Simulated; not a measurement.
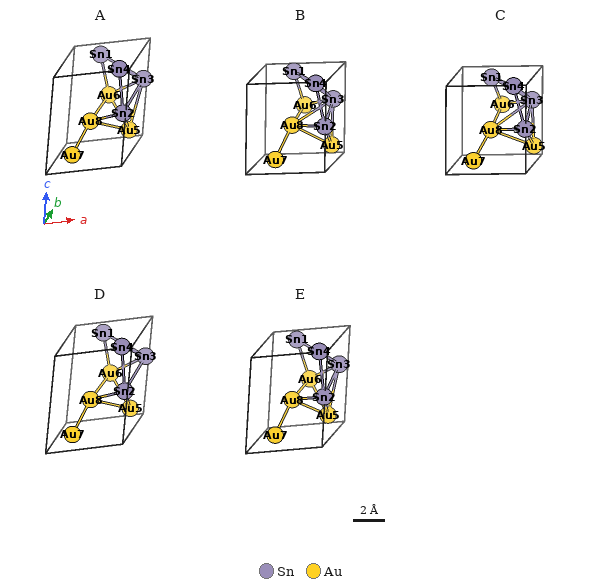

5 geometries from one relaxation of an amorphous cell of composition SnAu (coarse preliminary run), in shuffled order. A ball-and-stick model of the cell of the calculation, reduced to other axes, seen slightly off an axis. Lengths and directions refer to the drawn axes.

Case: atoms packed at random at 1.00 times the crystal's volume.

The calculation used DFT PBEsol, scalar-relativistic, plane waves, PAW. Set-up: plane-wave cutoff 420 eV; k-point mesh 3 × 2 × 2; occupations gaussian; smearing width 0.1 eV; mesh shifted by (0, 0.5, 0.5); no spin polarisation; cell and atoms relaxed; force threshold 0.04 eV/Å; at most 70 steps.

Question: Order the frames from highest to lowest energy.

Answer: C, B, E, A, D. They are steps 0, 2, 5, 7, 17, at +185 meV per atom, +107 meV per atom, +41.1 meV per atom, +11.9 meV per atom relative to the last. The largest move relative to the cell is that of Au6, 0.82 Å roughly along [1 −2 −1]. Largest moves by element: Au 0.82 Å, Sn 0.68 Å. Cell: a 5.266 → 5.101 Å (−3.1 %), b 5.865 → 5.822 Å (−0.7 %), c 5.918 → 6.458 Å (+9.1 %), α 88.3° → 73.4°, β 88.5° → 77.6°, γ 81.7° → 74.6°. Volume −3.1 %. Some distances before and after: Sn4–Au6 3.127 → 4.471 Å, Sn3–Au8 3.403 → 4.658 Å, Sn3–Au7 4.226 → 3.203 Å, Au5–Au6 3.789 → 2.853 Å. Bond angles that change, for instance: Au5–Sn4–Au7 73.7° → 93.7°, Sn2–Sn4–Au7 124.0° → 106.2°, Sn3–Sn4–Au7 83.6° → 66.4°. Over 13 accepted moves (17 points after the start) the energy falls by 185 meV per atom. The largest force component goes from 0.86 to 0.032 eV/Å. Pressure: −0.94 GPa at the start and 0.01 GPa at the end. The line search rejected the trial steps at points 8, 12 of the run. At 2 points the geometry stayed and the basis and grid were re-selected for the new cell (energy shift of 4.6 meV per atom at most each time). Cost: 3 min on 2 threads of Intel(R) Xeon(R) Processor @ 2.50GHz (Skylake/Cascade Lake), on a shared host, peak memory 0.53 GiB.

Limits of the set-up: the periodic images lie only 5.3 Å apart, so the values are limited by the cell's size.
